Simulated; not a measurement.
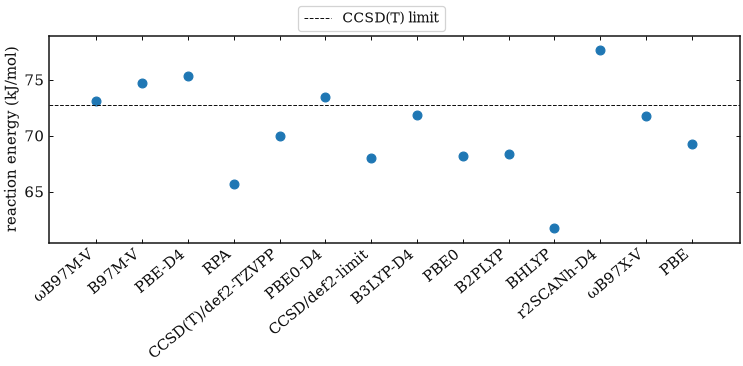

Electronic reaction energy of C₂H₇BClN (CNB(C)Cl) + H₂ ([H][H]) → C₂H₈BN (CBNC) + HCl (Cl) (SMILES in brackets) at several levels (functionals in def2-TZVPP unless a basis is named), isolated molecules at PBE0-D4 triple-zeta geometries, minima by their frequencies, no zero-point or thermal terms. The line is frozen-core CCSD(T) at the basis limit (MP2 extrapolated from triple and quadruple zeta, plus CCSD(T) less MP2 in a smaller set). RPA and B2PLYP hold a correlation term that converges slowly with the basis, so part of the distance to the limit is basis error. No dispersion term is added to PBE0, B2PLYP, BHLYP and PBE. The distance of CCSD(T)/def2-TZVPP to the limit includes basis error.

What do zero-point energy and temperature add?

Zero-point change 9.8 kJ/mol; at 298.15 K and 1 bar the CCSD(T) limit plus thermal terms gives an enthalpy of reaction of 80.1 and a free energy of 73.3 kJ/mol (harmonic PBE0-D4 modes, ideal gas).

Give the values.

| level | kJ/mol | less CCSD(T) limit |
| --- | --- | --- |
| ωB97M-V | 73.1 | 0.3 |
| B97M-V | 74.7 | 1.9 |
| PBE-D4 | 75.3 | 2.5 |
| RPA | 65.7 | −7.1 |
| CCSD(T)/def2-TZVPP | 70.0 | −2.8 |
| PBE0-D4 | 73.5 | 0.7 |
| CCSD/def2-limit | 68.0 | −4.8 |
| B3LYP-D4 | 71.9 | −0.9 |
| PBE0 | 68.2 | −4.6 |
| B2PLYP | 68.4 | −4.4 |
| BHLYP | 61.7 | −11.1 |
| r2SCANh-D4 | 77.7 | 4.9 |
| ωB97X-V | 71.7 | −1.0 |
| PBE | 69.3 | −3.5 |
| CCSD(T) limit | 72.8 | 0.0 |

Note: one conformer of each flexible molecule.
